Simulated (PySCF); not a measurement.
## Run report: C₇H₈OS, NMR shielding calculation

The run: NMR shielding calculation of C₇H₈OS. Method and program: GIAO PBE0/6-311G** NMR shielding, non-relativistic, IEF-PCM dichloromethane (PySCF 2.14.0).

The geometry comes from this level: GFN2-xTB. It belongs to a series of runs on one base structure; here: solvent dichloromethane; PBE0/6-311G**; aux def2-qzvpp-jkfit. Figures and captions count atoms from 1; the log counts them from 0 in places.

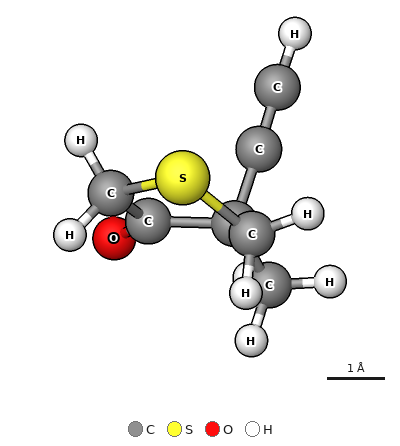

**Figure 1.** The input geometry (ball-and-stick view, seen at a tilt). Bond lengths as drawn: C–C 1.20 to 1.53 Å, C–H 1.05 to 1.09 Å, C–O 1.20 Å and C–S 1.81 to 1.83 Å.

Input file:
```
{"job": {"kind": "nmr", "xc": "PBE0", "basis": "6-311G**", "solvent": "dichloromethane", "pop": false, "scf": {"aux": "def2-qzvpp-jkfit"}}, "charge": 0, "multiplicity": 1}
C      0.773057     0.530711     2.494512
C      0.573511     0.151692     1.377282
C      0.299293    -0.283189     0.013912
C      1.513151    -0.999670    -0.576337
C     -0.970270    -1.126609    -0.023690
S     -2.364160     0.036170     0.166934
C     -1.473261     1.362683    -0.692359
C     -0.002835     1.017552    -0.736987
O      0.819533     1.695680    -1.284779
H      0.964540     0.842117     3.477657
H      1.292855    -1.342031    -1.585281
H      1.785260    -1.853510     0.039033
H      2.352699    -0.309879    -0.620015
H     -1.020559    -1.844503     0.791942
H     -1.070835    -1.644593    -0.979358
H     -1.853663     1.475896    -1.709909
H     -1.625314     2.303514    -0.162466
```

The first line tells a small driver script what to run in PySCF; the rest is the geometry in Å.

Machine: 1 CPU thread, shared host.

Launched with:
```bash
OMP_NUM_THREADS=1 python <driver script> task.json out
```

Log:
```
final grid: 144392 points
cycle   1  E = -744.3202790397  dE =  1.454e+00  |g| = 8.348e-01  |ddm| = 3.710e+00
cycle   2  E = -743.9597423287  dE =  3.605e-01  |g| = 1.617e+00  |ddm| = 2.096e+00
cycle   3  E = -744.4497051121  dE = -4.900e-01  |g| = 1.762e-01  |ddm| = 1.548e+00
cycle   4  E = -744.4560057022  dE = -6.301e-03  |g| = 7.780e-02  |ddm| = 2.080e-01
cycle   5  E = -744.4571014098  dE = -1.096e-03  |g| = 4.119e-02  |ddm| = 7.977e-02
cycle   6  E = -744.4574898835  dE = -3.885e-04  |g| = 5.917e-03  |ddm| = 2.676e-02
cycle   7  E = -744.4574973429  dE = -7.459e-06  |g| = 2.168e-03  |ddm| = 6.186e-03
cycle   8  E = -744.4574983144  dE = -9.715e-07  |g| = 4.360e-04  |ddm| = 2.044e-03
cycle   9  E = -744.4574983516  dE = -3.719e-08  |g| = 1.425e-04  |ddm| = 6.807e-04
cycle  10  E = -744.4574983563  dE = -4.662e-09  |g| = 3.782e-05  |ddm| = 1.593e-04
cycle  11  E = -744.4574983566  dE = -3.124e-10  |g| = 1.195e-05  |ddm| = 7.633e-05
converged SCF energy = -744.4574983566

GIAO shielding tensors (ppm)
atom      isotropic    diamagn.    paramagn.     s11        s22        s33       span
  0 C      110.862     257.140    -146.278     40.727     46.972    244.886    204.159
  1 C      101.315     270.253    -168.938     -3.131     10.426    296.652    299.783
  2 C      142.616     242.052     -99.436    130.114    144.863    152.871     22.756
  3 C      167.677     242.989     -75.312    150.939    160.561    191.531     40.592
  4 C      144.994     247.401    -102.408    116.136    148.591    170.254     54.118
  5 S      582.560    1053.406    -470.846    430.427    497.121    820.132    389.705
  6 C      150.096     250.283    -100.187    126.383    149.402    174.504     48.121
  7 C      -24.675     249.476    -274.151    -98.205    -37.290     61.470    159.675
  8 O     -258.201     396.958    -655.159   -782.354   -365.645    373.397   1155.751
  9 H       30.117      31.627      -1.510     24.794     25.136     40.420     15.626
 10 H       31.170      29.738       1.433     26.549     28.864     38.098     11.549
 11 H       30.549      29.089       1.459     26.576     28.622     36.448      9.872
 12 H       30.126      29.530       0.596     26.504     28.069     35.804      9.299
 13 H       28.702      29.401      -0.699     24.550     27.126     34.429      9.879
 14 H       28.718      30.392      -1.674     21.811     29.292     35.050     13.239
 15 H       28.292      28.294      -0.003     22.271     27.187     35.417     13.145
 16 H       28.131      28.474      -0.343     23.688     26.032     34.673     10.985
```

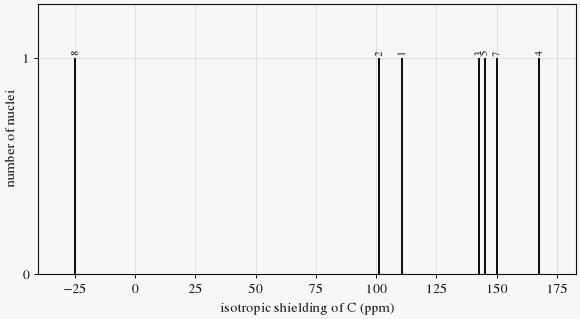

**Figure 2.** Isotropic shieldings of the carbon nuclei in this fixed geometry, labelled by atom number; shielding grows to the right, so chemical shift grows to the left. The least shielded is C8 (−24.7 ppm), the most shielded C4 (167.7 ppm).

Results in brief:

- outcome: converged
- total energy: −744.457498 hartree
- HOMO: −6.65 eV
- LUMO: −1.08 eV
- dipole moment: 1.84 D
- isotropic shielding, C: −24.7 to 167.7 ppm
- isotropic shielding, S: 582.6 ppm
- isotropic shielding, O: −258.2 ppm
- isotropic shielding, H: 28.1 to 31.2 ppm
- wall time: 37 s
- peak memory: 1 GiB

Remarks:

Settings chosen away from the usual ones: solvent dichloromethane; PBE0/6-311G**; aux def2-qzvpp-jkfit.

Hardware used: one thread of Arm Neoverse V1. The machine was shared with other jobs.
